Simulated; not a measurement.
# States layer by layer in CO₂ on blue phosphorene, hollow site

The density of states of CO₂ on blue phosphorene, hollow site, projected onto the atoms of each layer (r²SCAN-D4, 6 × 6 k-points in the plane). Symbols along the top name the layers, the dashed line is the valence edge. The brightest or darkest 1 % of values share one colour.

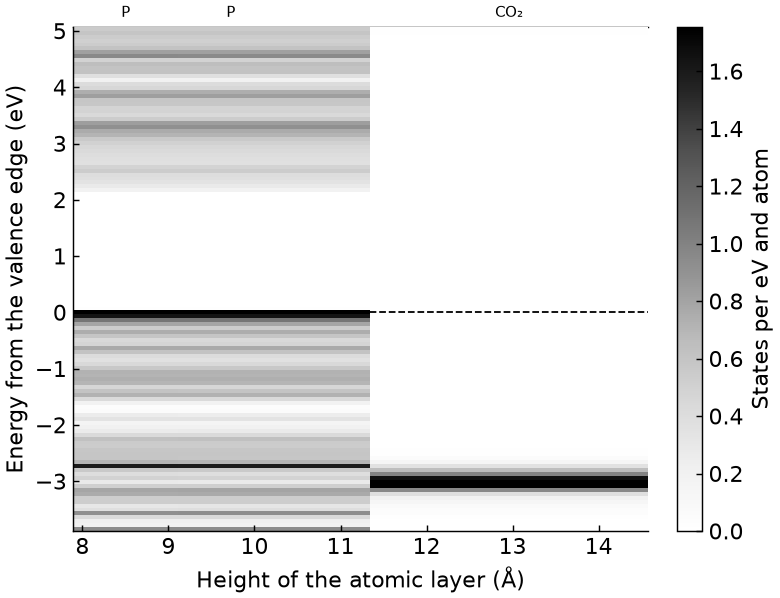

On this mesh of k-points the gap is 2.12 eV, and no layer has states in it. In the top 1 eV of the valence band the P layers at 8.5 and 9.7 Å have the most states per atom (0.78 per eV), in the lowest 1 eV of the conduction band the P layers at 8.5 and 9.7 Å (0.38).

Unless a measurement is named, the values are calculated.

Run time: 5.4 min on 4 threads of Intel Xeon Platinum 8259CL at 2.50GHz (Skylake/Cascade Lake), shared host (SCF and DOS, r2SCAN-D4, P18CO2, 21 atoms, k-mesh 6×6×1, cutoff 500 eV).
